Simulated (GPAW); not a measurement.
# Core-hole calculation of the K K edge in KMgF3 (Pm-3m)

Aim: the near-edge shape at the K K edge of KMgF3 (Pm-3m), and what the core hole does to it.

Main program and level: GPAW 26.7.0; X-ray absorption from dipole matrix elements to empty bands, plane-wave PAW LDA.

## Step 1: The structure

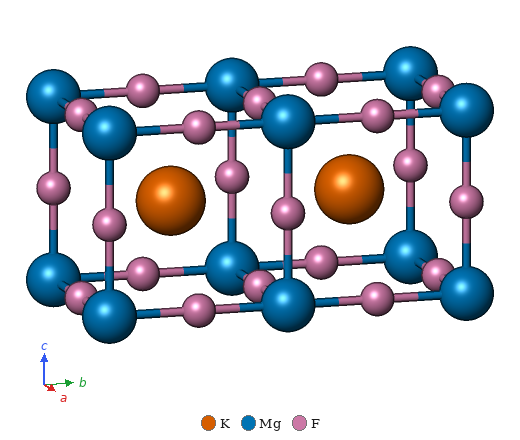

The starting structure, seen slightly off an axis (potassium orange, magnesium blue, fluorine pink). 1×2×1 cells are drawn. Some periodic images of atoms are drawn too.

Coordinates:

```cif
data_structure
_symmetry_space_group_name_H-M 'P 1'
_symmetry_Int_Tables_number 1
_cell_length_a 3.9859
_cell_length_b 3.9859
_cell_length_c 3.9859
_cell_angle_alpha 90.000
_cell_angle_beta 90.000
_cell_angle_gamma 90.000
_cell_volume 63.33
loop_
_atom_site_label
_atom_site_type_symbol
_atom_site_fract_x
_atom_site_fract_y
_atom_site_fract_z
_atom_site_occupancy
K1 K 0.50000 0.50000 0.50000 1
Mg2 Mg 0.00000 0.00000 0.00000 1
F3 F 0.00000 0.00000 0.50000 1
F4 F 0.00000 0.50000 0.00000 1
F5 F 0.50000 0.00000 0.00000 1
```

## Step 2: Ground state of the crystal

The ground state comes first: it tells whether the system has a gap, which decides how the excited electron is treated.

scf.py reads:

```python
import numpy as np
from ase import Atoms
from ase.parallel import parprint, paropen
from gpaw import GPAW, PW, FermiDirac, Mixer, MixerDif, setup_paths
from gpaw.test import gen
setup_paths.insert(0, '.')
gen('K', name='nch1s', xcname='LDA', corehole=(1, 0, 0), write_xml=True)
from gpaw.mpi import world
world.barrier()

atoms = Atoms('KMgF3',
    cell=[[3.9859, 0, 0],
     [0, 3.9859, 0],
     [0, 0, 3.9859]],
    scaled_positions=[[0.5, 0.5, 0.5],
     [0, 0, 0],
     [0, 0, 0.5],
     [0, 0.5, 0],
     [0.5, 0, 0]],
    pbc=True)
atoms.calc = calc = GPAW(legacy_gpaw=True, mode=PW(500, force_complex_dtype=True), xc='LDA', setups={0: 'nch1s'},
    kpts={'size': (6, 6, 6), 'gamma': True}, occupations=FermiDirac(0.05),
    charge=0, mixer=Mixer(0.1, 5, 50), maxiter=150,
    convergence={'density': 0.0001, 'eigenstates': 1e-6}, txt='scf.txt')
energy = atoms.get_potential_energy() + calc.get_reference_energy()
ef = calc.get_fermi_level()
out = dict(energy=energy, fermi=ef, forces=atoms.get_forces().tolist())
parprint(f'all-electron energy {energy:.4f} eV, Fermi level {ef:.4f} eV')
ev = np.array([[calc.get_eigenvalues(k, s) for k in range(len(calc.get_ibz_k_points()))] for s in range(calc.get_number_of_spins())])
out['homo'], out['lumo'], out['counts'] = ev[ev < ef].max(), ev[ev > ef].min(), sorted(set((ev < ef).sum((0, 2)).tolist()))
out['filled'] = (ev[:, 0] < ef).sum(1).tolist()
import json
with paropen('out.json', 'w') as f:
    json.dump(out, f)
```

Command:

```bash
$ OMP_NUM_THREADS=1 mpirun -n 4 gpaw python scf.py
```

Numbers of over 12 decimals in the logs are rounded to 6 here.

The program printed:

```text
Input parameters:
  convergence: {density: 0.0001,
                eigenstates: 1e-06}
  kpts: {gamma: True,
         size: (6, 6, 6)}
  maxiter: 150
  mixer: {backend: pulay,
          beta: 0.1,
          method: separate,
          nmaxold: 5,
          weight: 50}
  mode: {ecut: 500.0,
         force_complex_dtype: True,
         name: pw}
  occupations: {fixmagmom: False,
                name: fermi-dirac,
                width: 0.05}
  setups: {0: nch1s}

Initialize ...

[... PAW data sets ...]

Reference energy: -29864.776379  # eV

Spin-paired calculation

[... convergence settings ...]
Symmetries present (total): 48
  [... symmetry matrices ...]

216 k-points: 6 x 6 x 6 Monkhorst-Pack grid + [1/12,1/12,1/12]
20 k-points in the irreducible part of the Brillouin zone
       k-points in crystal coordinates                weights
   0:     0.00000000    0.00000000    0.00000000          1/216
   1:     0.16666667    0.00000000    0.00000000          6/216
   2:     0.16666667    0.16666667    0.00000000         12/216
   3:     0.16666667    0.16666667    0.16666667          8/216
   4:     0.33333333    0.00000000    0.00000000          6/216
   5:     0.33333333    0.16666667    0.00000000         24/216
   6:     0.33333333    0.16666667    0.16666667         24/216
   7:     0.33333333    0.33333333    0.00000000         12/216
   8:     0.33333333    0.33333333    0.16666667         24/216
   9:     0.33333333    0.33333333    0.33333333          8/216
          ...
  19:     0.50000000    0.50000000    0.50000000          1/216

Wave functions: Plane wave expansion
  Cutoff energy: 500.000 eV
  Number of coefficients (min, max): 1575, 1640
  Pulay-stress correction: 0.000000 eV/Ang^3 (de/decut=0.000000)
  Using FFTW library
  Wavefunction extrapolation:
    Improved wavefunction reuse through dual PAW basis

Occupation numbers: Fermi-Dirac:
  width: 0.0500  # eV

Eigensolver
   Davidson(niter=2)

Densities:
  Coarse grid: 21*21*21 grid
  Fine grid: 42*42*42 grid
  Total Charge: 0.000000

Density mixing:
  Method: separate
  Backend: pulay
  Linear mixing parameter: 0.1
  old densities: 5
  Width of damping distribution: 1.1
  Damping of long wavelength oscillations: 50

[... Hamiltonian set-up ...]
Number of atoms: 5
Number of atomic orbitals: 25
Number of bands in calculation: 25
Number of valence electrons: 40
Bands to converge: occupied

... initialized

Initializing position-dependent things.

Density initialized from atomic densities
Creating initial wave functions:
  25 bands from LCAO basis set

Positions:
   0 K      1.992950    1.992950    1.992950    ( 0.0000,  0.0000,  0.0000)
   1 Mg     0.000000    0.000000    0.000000    ( 0.0000,  0.0000,  0.0000)
   2 F      0.000000    0.000000    1.992950    ( 0.0000,  0.0000,  0.0000)
   3 F      0.000000    1.992950    0.000000    ( 0.0000,  0.0000,  0.0000)
   4 F      1.992950    0.000000    0.000000    ( 0.0000,  0.0000,  0.0000)

Unit cell:
           periodic     x           y           z      points  spacing
  1. axis:    yes    3.985900    0.000000    0.000000    21     0.1898
  2. axis:    yes    0.000000    3.985900    0.000000    21     0.1898
  3. axis:    yes    0.000000    0.000000    3.985900    21     0.1898

  Lengths:   3.985900   3.985900   3.985900
  Angles:   90.000000  90.000000  90.000000

Effective grid spacing dv^(1/3) = 0.1898

iter:   1   -27.972765
iter:   2   -27.386605   -1.00  -1.27
iter:   3   -26.731446   -0.81  -1.36
iter:   4   -26.758593   -1.27  -1.56
iter:   5   -26.701400   -1.82  -1.84
iter:   6   -26.698575   -2.83  -2.58
iter:   7   -26.696315c  -4.01  -2.71
iter:   8   -26.697091c  -2.94  -2.93
iter:   9   -26.695928c  -3.35  -2.93
iter:  10   -26.695664c  -4.73  -3.28
iter:  11   -26.695664c  -5.64  -4.18c
iter:  12   -26.695664c  -6.41c -4.63c

Converged after 12 iterations.

Dipole moment: (-0.000000, -0.000000, -0.000000) |e|*Ang

Energy contributions relative to reference atoms: (reference = -29864.776379)

Kinetic:        +17.998674
Potential:      -16.503418
External:        +0.000000
XC:             -28.067692
Entropy (-ST):   -0.000000
Local:           -0.123229
SIC:             +0.000000
--------------------------
Free energy:    -26.695664
Extrapolated:   -26.695664

Showing only first 2 kpts
 Kpt  Band  Eigenvalues  Occupancy
  0    18     -0.18417    2.00000
  0    19     -0.18409    2.00000
  0    20      7.10591    0.00000
  0    21      9.92717    0.00000

  1    18     -0.23899    2.00000
  1    19     -0.23890    2.00000
  1    20      7.59614    0.00000
  1    21     10.21642    0.00000

Fermi level: 2.44740

Gap: 6.968 eV
Transition (v -> c):
  (s=0, k=19, n=19, [0.50, 0.50, 0.50]) -> (s=0, k=0, n=20, [0.00, 0.00, 0.00])
Direct/indirect transitions are different
Direct gap: 7.290 eV
Transition at: (s=0, k=0, n=19, [0.00, 0.00, 0.00])

Forces in eV/Ang:
  0 K     0.00000    0.00000    0.00000
  1 Mg    0.00000   -0.00000    0.00000
  2 F     0.00000    0.00000    0.00000
  3 F     0.00000    0.00000    0.00000
  4 F     0.00000    0.00000    0.00000
Scalar-relativistic atomic LDA calculation for K (Potassium, Z=19)
Core hole in 1s state (1s occupation: 2.0)
600 radial gridpoints.
|------------------------------------------------|
|------------------------------------------------|
[... the atom generator's iteration count ...]

Energy contributions:
-------------------------
Kinetic:     +603.629459
XC:           -31.781403
Potential:  -1172.356607
-------------------------
Total:       -600.508551

state      eigenvalue         ekin         rmax
-----------------------------------------------
1s^2.0 :  -129.023652   173.465960        0.053
2s^2.0 :   -12.943555    28.374506        0.319
2p^6.0 :   -10.290743    27.445434        0.263
3s^2.0 :    -1.292727     5.171372        1.076
3p^6.0 :    -0.692304     4.089400        1.153
4s^1.0 :    -0.089213     0.396780        4.027
-----------------------------------------------
(units: Bohr and Hartree)

Generating PAW setup
Kinetic energy of the core from tauc = 570.654399
Cutoffs:
rc(s)=2.120
rc(p)=2.090
rc(d)=1.770
rc(vbar)=2.070
rc(comp)=2.090
rc(nct)=2.120

Kinetic energy of the core states: 568.353535
Charge: 0.0
Core electrons: 10.0
Valence electrons: 9.0
Pseudo-core charge: 0.000523
Shape function alpha=2.289
Pseudo-electron charge 7.262086
state    eigenvalue         norm
--------------------------------
3s(2) :    -1.292727     0.968078
4s(1) :    -0.089213     0.996153
3p(6) :    -0.692304     0.721542
*p    :     0.307696
*d    :     0.000000
--------------------------------

Diagonalizing with gridspacing h=0.050

state   all-electron     PAW
-------------------------------
3s:      -1.292727    -1.293301
3p:      -0.692304    -0.693571
*d:                    0.006385
*f:                    0.053587
-------------------------------
all-electron energy -29891.4720 eV, Fermi level 2.4474 eV
```

Wall time 6.4 s (4 MPI ranks of Intel Xeon Platinum 8375C at 2.90GHz (Ice Lake), shared host); peak memory 0.18 GiB; 24 s of CPU time.

The mesh shows a gap of 6.97 eV, so the hole is first treated in a charged cell, without the excited electron.

## Step 3: Spectrum without a core hole, K atom 1

Without a hole the spectrum is the empty density of states of the right symmetry on the absorber, weighted by matrix elements. It needs only the small cell and serves as the baseline. The data set with a hole of occupation 0 only carries the core orbital.

The absorber has 12 F at 2.82 Å (cuboctahedral, site symmetry m-3m).

xas.py reads:

```python
import numpy as np
from ase import Atoms
from ase.parallel import parprint, paropen
from gpaw import GPAW, PW, FermiDirac, Mixer, MixerDif, setup_paths
from gpaw.test import gen
setup_paths.insert(0, '.')
gen('K', name='nch1s', xcname='LDA', corehole=(1, 0, 0), write_xml=True)
from gpaw.mpi import world
world.barrier()

atoms = Atoms('KMgF3',
    cell=[[3.9859, 0, 0],
     [0, 3.9859, 0],
     [0, 0, 3.9859]],
    scaled_positions=[[0.5, 0.5, 0.5],
     [0, 0, 0],
     [0, 0, 0.5],
     [0, 0.5, 0],
     [0.5, 0, 0]],
    pbc=True)
atoms.calc = calc = GPAW(legacy_gpaw=True, mode=PW(500, force_complex_dtype=True), xc='LDA', setups={0: 'nch1s'},
    kpts={'size': (6, 6, 6), 'gamma': True}, occupations=FermiDirac(0.02),
    charge=0, mixer=Mixer(0.1, 5, 50), maxiter=150,
    convergence={'density': 0.0001, 'eigenstates': 1e-6}, txt='scf.txt')
energy = atoms.get_potential_energy() + calc.get_reference_energy()
ef = calc.get_fermi_level()
out = dict(energy=energy, fermi=ef, forces=atoms.get_forces().tolist())
parprint(f'all-electron energy {energy:.4f} eV, Fermi level {ef:.4f} eV')
ev = np.array([[calc.get_eigenvalues(k, s) for k in range(len(calc.get_ibz_k_points()))] for s in range(calc.get_number_of_spins())])
out['homo'], out['lumo'], out['counts'] = ev[ev < ef].max(), ev[ev > ef].min(), sorted(set((ev < ef).sum((0, 2)).tolist()))
out['filled'] = (ev[:, 0] < ef).sum(1).tolist()

from ase.units import Ha
from gpaw.xas import dipole_matrix_elements
nb = int(calc.get_number_of_electrons() / 2) + 41
top, nb = nb, nb + 8 + nb // 12
nscf = calc.fixed_density(kpts={'size': (6, 6, 6), 'gamma': True}, nbands=nb,
    convergence={'bands': top, 'eigenstates': 5e-3}, maxiter=60, txt='nscf.txt')
cell = atoms.cell.array
ops = [cell.T @ U.T @ np.linalg.inv(cell.T) for U in nscf.wfs.kd.symmetry.op_scc]
filled = [20]  # bands filled in the ground state, by spin
E = np.arange(-25, 34, 0.1)
fwhm = np.interp(E, [4, 25], [0.9, 3.5])
Y, X, zero, highest = 0, 0, 1e9, 1e9
for spin in range(nscf.get_number_of_spins()):
    wfs = nscf.wfs
    mine = wfs.bd.get_slice()  # this rank's bands
    A = dipole_matrix_elements(wfs.setups[0])
    eps = np.zeros((wfs.kd.nibzkpts, nb))
    d = np.zeros((3, A.shape[1], wfs.kd.nibzkpts, nb), complex)
    for kpt in wfs.kpt_u:
        if kpt.s == spin and 0 in kpt.P_ani:
            eps[kpt.k, mine] = kpt.eps_n * Ha
            d[:, :, kpt.k, mine] = (kpt.weight * wfs.nspins / 2) ** 0.5 * np.inner(A, kpt.P_ani[0])
    world.sum(eps)
    world.sum(d)
    T = np.einsum('amkn,bmkn->abkn', d, d.conj()).real
    T = sum(np.einsum('ai,ijkn,bj->abkn', R, T, R) for R in ops) / len(ops)
    empty = np.ones_like(eps, bool) & (np.arange(nb) >= filled[spin])
    zero, highest = min(zero, eps[empty].min()), min(highest, eps[:, top - 1].min())
    lines = [(eps, T, empty)] if spin == 0 else lines + [(eps, T, empty)]
for eps, T, empty in lines:
    f = np.einsum('aakn->akn', T).reshape(3, -1)
    x = eps.ravel() - zero
    w = np.interp(x, E, fwhm) / 2.35482
    g = np.exp(-0.5 * ((E[:, None] - x) / w) ** 2) / (w * (2 * np.pi) ** 0.5)
    Y = Y + (f * empty.ravel()) @ g.T
    X = X + (f * ~empty.ravel()) @ g.T
out.update(E=E.round(2).tolist(), xas=Y.tolist(), xes=X.tolist(), zero=zero, valid=highest - zero, nk=len(eps), nb=nb)
for i in range(0, len(E), 10):
    parprint(f'{E[i]:7.2f}', *(f'{v:10.3e}' for v in Y[:, i]))
import json
with paropen('out.json', 'w') as f:
    json.dump(out, f)
```

Command:

```bash
$ OMP_NUM_THREADS=1 mpirun -n 4 gpaw python xas.py
```

The program printed:

```text
Input parameters:
  convergence: {density: 0.0001,
                eigenstates: 1e-06}
  kpts: {gamma: True,
         size: (6, 6, 6)}
  maxiter: 150
  mixer: {backend: pulay,
          beta: 0.1,
          method: separate,
          nmaxold: 5,
          weight: 50}
  mode: {ecut: 500.0,
         force_complex_dtype: True,
         name: pw}
  occupations: {fixmagmom: False,
                name: fermi-dirac,
[...]
*p    :     0.307696
*d    :     0.000000
--------------------------------

Diagonalizing with gridspacing h=0.050

state   all-electron     PAW
-------------------------------
3s:      -1.292727    -1.293301
3p:      -0.692304    -0.693571
*d:                    0.006385
*f:                    0.053587
-------------------------------
all-electron energy -29891.4720 eV, Fermi level 2.4474 eV
[...]
32.00  1.007e-06  1.007e-06  1.007e-06
  33.00  1.386e-06  1.386e-06  1.386e-06
[key lines of the parts left out:]
Converged after 12 iterations.
Dipole moment: (-0.000000, -0.000000, -0.000000) |e|*Ang
Free energy:    -26.695664
Fermi level: 2.44740
```

It took 11 s on 4 MPI ranks; peak memory 0.22 GiB.

The K K spectrum, K atom 1, no core hole (energy from the lowest empty level; intensity scaled to a mean of 1 over the first 20 eV):

```tsv
E (eV)	intensity
-2.0	0.00
-0.5	0.00
1.0	0.06
2.5	0.33
4.0	0.92
5.5	0.64
7.0	0.73
8.5	2.30
10.0	2.66
11.5	1.02
13.0	0.52
14.5	0.51
16.0	1.02
17.5	1.45
19.0	1.01
20.5	0.66
22.0	0.82
23.5	0.87
25.0	0.61
26.5	0.38
28.0	0.26
29.5	0.32
31.0	0.59
```

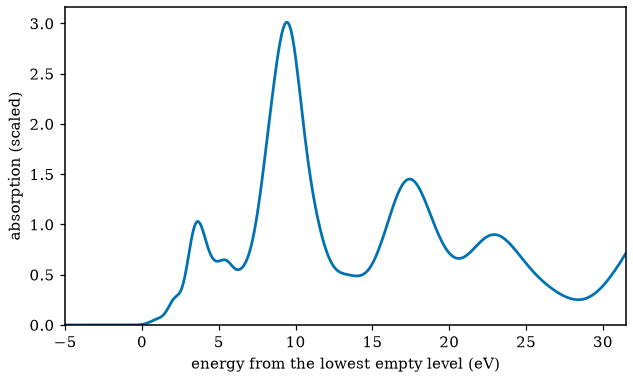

The K K edge, K atom 1, no core hole: main maxima at 3.6, 9.4 and 17.4 eV.

Main maxima below 30 eV (height): 3.6 eV (1.03), 9.4 eV (3.01), 17.4 eV (1.45) and 22.9 eV (0.90). A K edge sees empty p states on the absorber.

The same matrix elements for filled bands give the K K emission of K atom 1 (ground-state approximation; energy from the lowest empty level, largest value 1):

```tsv
E (eV)	emission
-24.0	0.00
-22.5	0.00
-21.0	0.00
-19.5	0.00
-18.0	0.00
-16.5	0.33
-15.0	0.07
-13.5	0.00
-12.0	0.00
-10.5	0.00
-9.0	0.01
-7.5	0.01
-6.0	0.00
-4.5	0.00
-3.0	0.00
-1.5	0.00
0.0	0.00
1.5	0.00
3.0	0.00
```

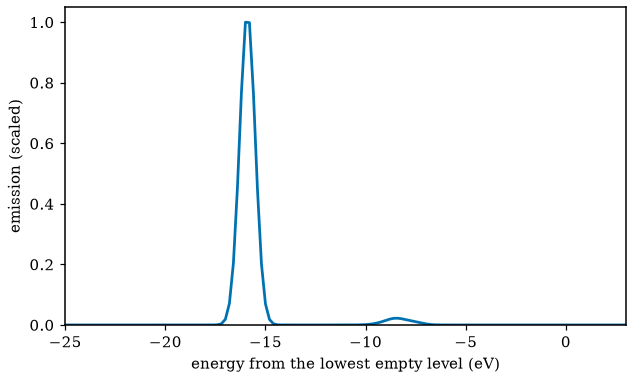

X-ray emission from the filled bands.

Emission maxima: -16.0 eV (1.00).

## Step 4: Supercell without a hole, the energy reference

The photon energy needs a difference of total energies, so the cell and mesh of the coming hole run are first run without a hole.

scf.py, as its differences from that of step 2:

```diff
@@ -10,14 +10,19 @@
 
-atoms = Atoms('KMgF3',
-    cell=[[3.9859, 0, 0],
-     [0, 3.9859, 0],
-     [0, 0, 3.9859]],
-    scaled_positions=[[0.5, 0.5, 0.5],
+atoms = Atoms('K2Mg2F6',
+    cell=[[3.9859, 0, 3.9859],
+     [0, 3.9859, 3.9859],
+     [-3.9859, 0, 3.9859]],
+    scaled_positions=[[0.25, 0.5, 0.75],
+     [0.75, 0.5, 0.25],
      [0, 0, 0],
-     [0, 0, 0.5],
-     [0, 0.5, 0],
-     [0.5, 0, 0]],
+     [0.5, 0, 0.5],
+     [0.25, 0, 0.25],
+     [0.75, 0, 0.75],
+     [0.75, 0.5, 0.75],
+     [0.25, 0.5, 0.25],
+     [0.25, 0, 0.75],
+     [0.75, 0, 0.25]],
     pbc=True)
 atoms.calc = calc = GPAW(legacy_gpaw=True, mode=PW(500, force_complex_dtype=True), xc='LDA', setups={0: 'nch1s'},
-    kpts={'size': (6, 6, 6), 'gamma': True}, occupations=FermiDirac(0.05),
+    kpts={'size': (5, 5, 5), 'gamma': True}, occupations=FermiDirac(0.02),
     charge=0, mixer=Mixer(0.1, 5, 50), maxiter=150,
```

Command:

```bash
$ OMP_NUM_THREADS=1 mpirun -n 4 gpaw python scf.py
```

The program printed:

```text
Input parameters:
  convergence: {density: 0.0001,
                eigenstates: 1e-06}
  kpts: {gamma: True,
         size: (5, 5, 5)}
  maxiter: 150
  mixer: {backend: pulay,
          beta: 0.1,
          method: separate,
          nmaxold: 5,
          weight: 50}
  mode: {ecut: 500.0,
         force_complex_dtype: True,
         name: pw}
  occupations: {fixmagmom: False,
                name: fermi-dirac,
[...]
3s(2) :    -1.292727     0.968078
4s(1) :    -0.089213     0.996153
3p(6) :    -0.692304     0.721542
*p    :     0.307696
*d    :     0.000000
--------------------------------

Diagonalizing with gridspacing h=0.050

state   all-electron     PAW
-------------------------------
3s:      -1.292727    -1.293301
3p:      -0.692304    -0.693571
*d:                    0.006385
*f:                    0.053587
-------------------------------
all-electron energy -59782.9271 eV, Fermi level 2.4466 eV
[key lines of the parts left out:]
Converged after 12 iterations.
Dipole moment: (-0.000000, -0.000000, -0.000000) |e|*Ang
Free energy:    -53.374375
Fermi level: 2.44658
```

The job ended after 13 s (4 MPI ranks; peak memory 0.22 GiB).

Reference energy: -59782.927 eV with the cores included.

(Continued in part 2 of 3.)

[Banner, clock and machine lines of the logs are left out without a mark of their own.]

[Logs are printed without paths, hosts, clocks, repeated set-up lines and the standing remarks that a program may print on its own settings, such as how far it seeks lower states.]

[Hosts, paths, dates, database ids (printed as entryN), source tags and the programs' standing remarks are cut or masked in the printed files.]

[Lists of maxima count a maximum above −3 eV only where it reaches 4 % of the highest in the window and stands out from its surroundings by 2 % of it (1.5 % where it reaches 55 %); shoulders and weaker maxima are passed over, and of the rest the first, up to two pre-edge ones and the few strongest are named.]
